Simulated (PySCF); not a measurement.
## Atomic calculation, with input and output: Zr⁺

Zr⁺, configuration 1s2 2s2 2p6 3s2 3p6 3d10 4s2 4p6 4d2 5s1, multiplicity 4. Computed at this level: unrestricted HF, jorge-DZP-DKH, non-relativistic, point nucleus (PySCF).

What the run reported:

- outcome: converged
- total energy: −3520.6402 hartree
- kinetic energy: 3503.9571 hartree
- −E/T (1 by the virial theorem at the basis-set limit): 1.0048
- ⟨S²⟩: 3.754
- ⟨L²⟩: 12.04
- SCF iterations: 6
- hardware: 1 thread of Arm Neoverse V1, 23 GiB of memory available, shared host

What is odd here:

This input holds a deliberate oddity: basis contracted for another Hamiltonian. The program ran to the end. Its numbers are those of this setting; this run alone doesn't show how far the oddity moves them. Relativity is left out, which matters for an atom this heavy.

The input:
```python
from pyscf import gto, scf, dft, mp, cc
import basis_set_exchange as bse
mol = gto.M(atom="Zr 0 0 0", charge=1, spin=3, symmetry="D2h",
            basis=gto.basis.parse(bse.get_basis("jorge-DZP-DKH", elements=["Zr"], fmt="nwchem", header=False)))
mf = scf.UHF(mol)
mf.irrep_nelec = {'Ag': (8, 6), 'B1g': (2, 1), 'B2g': (1, 1), 'B3g': (1, 1), 'B1u': (3, 3), 'B2u': (3, 3), 'B3u': (3, 3)}
mf.kernel()
```

The script is an equivalent of what the driver set up; the driver started from orbitals of its own, so the log can be shorter than this script's would be, and it computed the properties (radii, ⟨L²⟩, response) afterwards. It held the occupations shell by shell, which the script's counts by irreducible representation don't always enforce.

Launched within a batch (the task file carries these settings):
```bash
OMP_NUM_THREADS=1 python <driver script> TASK.json OUT
```

Log (extracts):
```
damping factor = 0
level_shift factor = 0
DIIS = <class 'pyscf.scf.diis.CDIIS'>
diis_start_cycle = 1
diis_space = 10
diis_damp = 0
SCF conv_tol = 1e-09
SCF conv_tol_grad = None
number electrons alpha = 21  beta = 18
cycle= 1 E= -3520.64008909345  delta_E= -0.00384  |g|= 0.016  |ddm|= 0.0688
cycle= 2 E= -3520.64021193582  delta_E= -0.000123  |g|= 0.00292  |ddm|= 0.0124
cycle= 3 E= -3520.64021630831  delta_E= -4.37e-06  |g|= 0.000157  |ddm|= 0.00293
cycle= 4 E= -3520.64021632529  delta_E= -1.7e-08  |g|= 4.83e-05  |ddm|= 0.000404
cycle= 5 E= -3520.64021632783  delta_E= -2.54e-09  |g|= 6.8e-06  |ddm|= 0.000289
cycle= 6 E= -3520.64021632792  delta_E= -9.6e-11  |g|= 1.01e-06  |ddm|= 8.38e-05
converged SCF energy = -3520.64021632792  <S^2> = 3.7542272  2S+1 = 4.002113
```

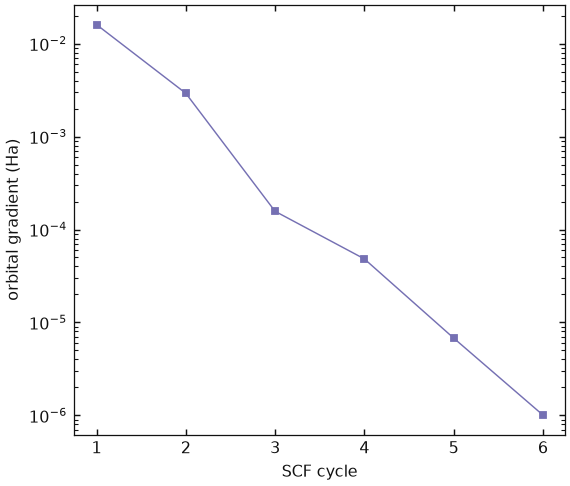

Fig. 1: Convergence: orbital gradient against the SCF cycle. The residual falls at every step. It goes from 0.016 to 1.0×10⁻⁶ in 6 steps.

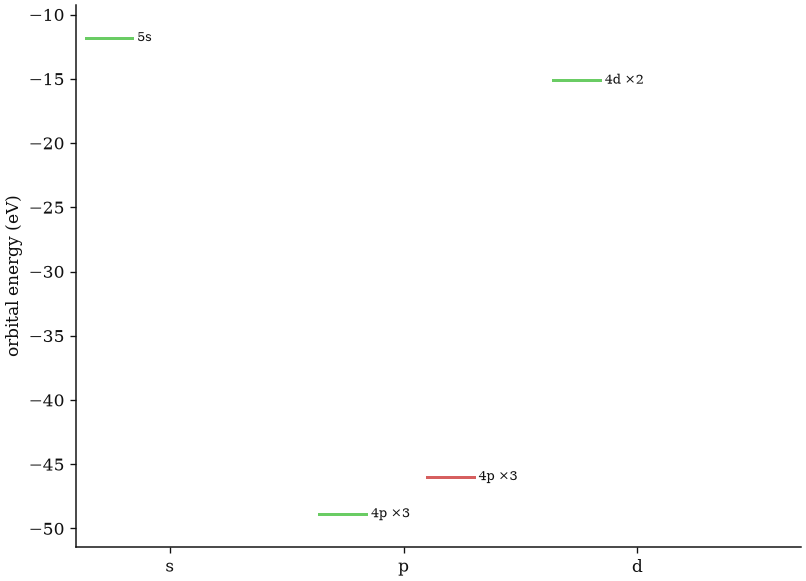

Fig. 2: Orbital energies of the mean field, from the top down to −48.9 eV, by angular momentum, α spin at the left of each column and β at the right; ×n counts the orbitals under one label. The highest filled orbital is 5s α at −11.8 eV, the lowest empty one s β at −4.98 eV.

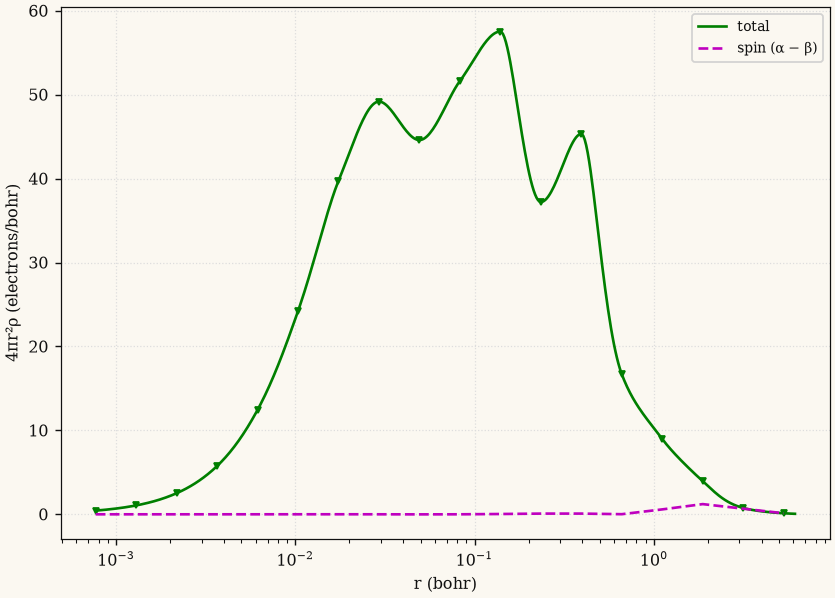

Fig. 3: Spherically averaged radial density 4πr²ρ of the mean field and its spin part; markers are the stored points, which are sparse, and the line is a monotone interpolation between them. The largest stored value is 57.5 electrons/bohr at r = 0.14 bohr. Root-mean-square radii of the shells: 3s 0.499, 3p 0.502, 4s 1.33, 4p 1.48, 4d 2.25, 5s 4.10 bohr.

The PySCF run behind this needed 0.19 s of wall time on one thread of Arm Neoverse V1. The machine was shared with other jobs. Work shared with other runs, such as the integrals, isn't counted.
